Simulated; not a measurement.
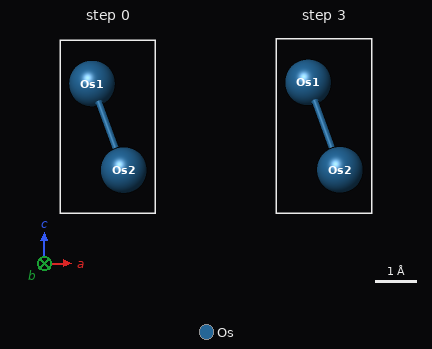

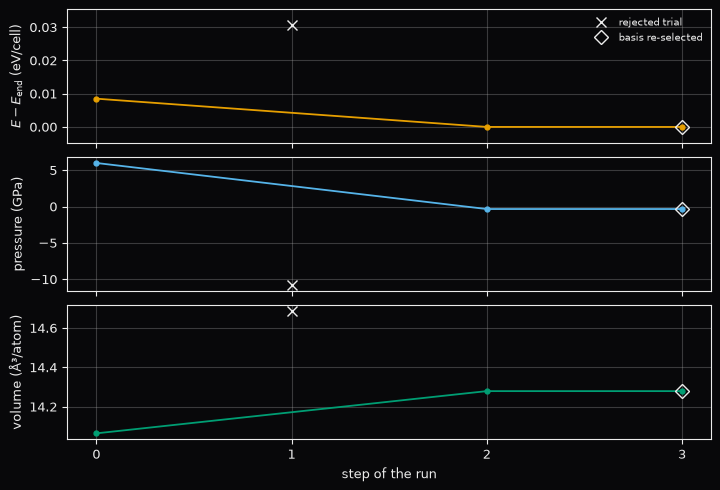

First and last geometry of a relaxation of a crystal of Os (built on the hcp type) (coarse preliminary run), with the history of the run. Style: ball-and-stick. Shown: the cell of the calculation, along the b axis.

All numbers below come from DFT PBE, scalar-relativistic, plane waves, PAW.

The input:
```yaml
crystal:
  lattice:
    - [2.74, 0.0, 0.0]
    - [-1.37, 2.3729096064, 0.0]
    - [0.0, 0.0, 4.32646]
  atoms:
    - { symbol: Os, position: [0.3333333333, 0.6666666667, 0.75] }
    - { symbol: Os, position: [0.6666666667, 0.3333333333, 0.25] }
basis:
  ecutwfc: 600
  ecutrho_ratio: 5
kpoints:
  mp_grid: { grid: [8, 8, 6] }
hamiltonian:
  xc: pbe
scf:
  occupations: { method: gaussian, width: 0.05 }
output:
  forces: true
  stress: true
  eigenvalues: true
relax:
  f_tol: 0.03
  max_steps: 60
  cell: { stress_tol: 0.6 }
```

**Read the history and describe the run.**

It converged. Over 1 accepted move (3 points after the start) the energy falls by 8.5 meV per cell of the calculation. All forces vanish by symmetry, so only the cell relaxes. Pressure: 6.00 GPa at the start and −0.33 GPa at the end. The line search rejected the trial step at point 1 of the run. The SCF was repeated once at an unchanged geometry on a basis and grid sized afresh for the cell, which shifted the energy by less than 0.05 meV per cell of the calculation at most. The atoms keep their places relative to the cell (all moves are under 0.005 Å). The volume changes by +1.5 %, with a = b 2.740 → 2.749 Å (+0.3 %), c 4.326 → 4.364 Å (+0.9 %). Some distances before and after: Os1–Os2 2.680 → 2.698 Å, Os1–Os1 2.740 → 2.749 Å. The space group stays P6_3/mmc (No. 194). The run took of the order of 13 core-seconds on a shared host.

```tsv
step	E − E(0), meV/atom	pressure, GPa	volume, Å³/atom	note
0	0.00	6.00	14.065	
1	11.08	-10.82	14.686	rejected
2	-4.25	-0.33	14.279	
3	-4.25	-0.33	14.279	same geometry, new basis
```
